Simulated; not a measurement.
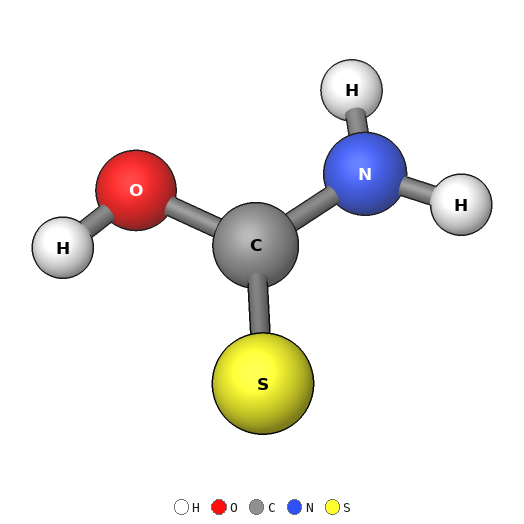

Rendered structure (ball-and-stick style). Every bond is drawn as one stick, whatever its order.

The geometry was computed by an optimisation with PBE0-D4/def2-TZVP.

> Give the formula.

CH₃NOS, 7 atoms: 1 carbon, 3 hydrogen, 1 nitrogen, 1 oxygen and 1 sulfur.

> How many bonds of each kind are drawn?

2 N–H, 1 O–H, 1 C–S, 1 C–O, 1 C–N. Sticks follow a distance rule.

> What is the point group of this geometry?

Cs.

More results for the same structure follow; atom numbers are the same in all pictures, views and colours differ.

### Geometry

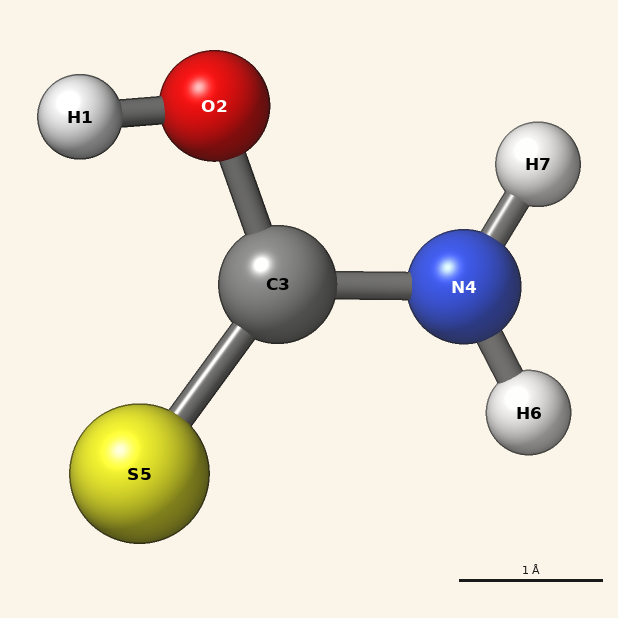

Atoms carry their numbers in the input.

List the bonds and their lengths.

```json
{"bond": "H1–O2", "length (Å)": "0.966"}
{"bond": "O2–C3", "length (Å)": "1.337"}
{"bond": "C3–N4", "length (Å)": "1.335"}
{"bond": "C3–S5", "length (Å)": "1.647"}
{"bond": "N4–H6", "length (Å)": "1.002"}
{"bond": "N4–H7", "length (Å)": "1.005"}
```

### Vibrations

Harmonic vibrations computed with RKS PBE0-D4/def2-TZVP at a stationary point of the same level.

> How many vibrational modes are there, and where do they lie?

15 modes: 280, 401, 474, 520, 627, 665, 800, 1046, 1197, 1391, 1504, 1647, 3623, 3768, 3794 cm⁻¹.

### Dipole moment

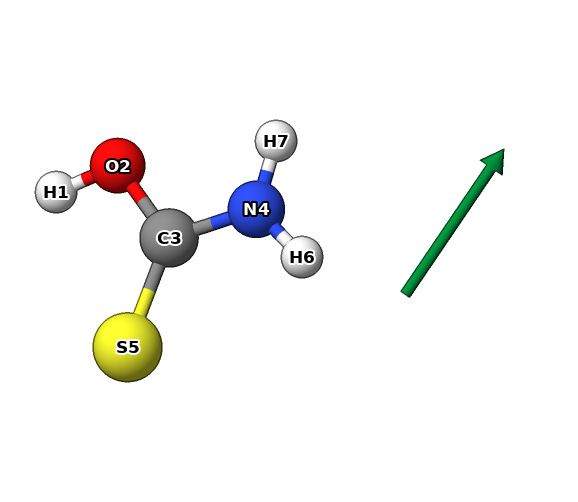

The arrow beside the molecule shows the direction of the dipole moment, from the negative to the positive end (its length means nothing). Method: RKS PBE0-D4/def2-TZVP.

> Estimate the dipole moment.

3.33 D; it points from the side of S5 to the side of H7 (the outermost atoms at the two ends).

### Thermal motion

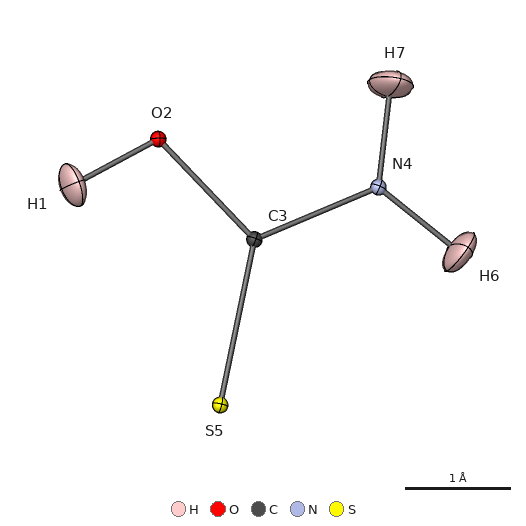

Displacement ellipsoids at the 50 % level, from the internal vibrations of the free molecule (harmonic, no overall translation or rotation; no half-axis is drawn under 0.075 Å). Vibrations computed with RKS PBE0-D4/def2-TZVP. Temperature: 400 K.

> Which atom has the largest mean-square displacement?

H7, with U_eq = 0.0360 Å².

> Does H7 move more along its bond or across it?

Across it: the root-mean-square amplitude is 0.077 Å along the bond and up to 0.291 Å across, since bending and torsion are softer than stretching.

Give the displacement parameters, one line for each set of equivalent atoms.

```
atom  U_eq (Å²)   rms amplitudes (Å)
  H1     0.0194  0.071, 0.139, 0.184
  O2     0.0010  0.019, 0.033, 0.041
  C3     0.0016  0.033, 0.038, 0.046
  N4     0.0015  0.032, 0.042, 0.042
  S5    0.00037  0.007, 0.021, 0.025
  H6     0.0284  0.072, 0.142, 0.244
  H7     0.0360  0.076, 0.133, 0.291
```

Wall times with 7 atoms in the input: PBE0-D4/def2-TZVP relaxation, 11 s; PBE0-D4/def2-TZVP vibrational analysis, 41 s. They ran on 4 threads (processor not recorded). Each time covers all that its run computed. The program was a development build.
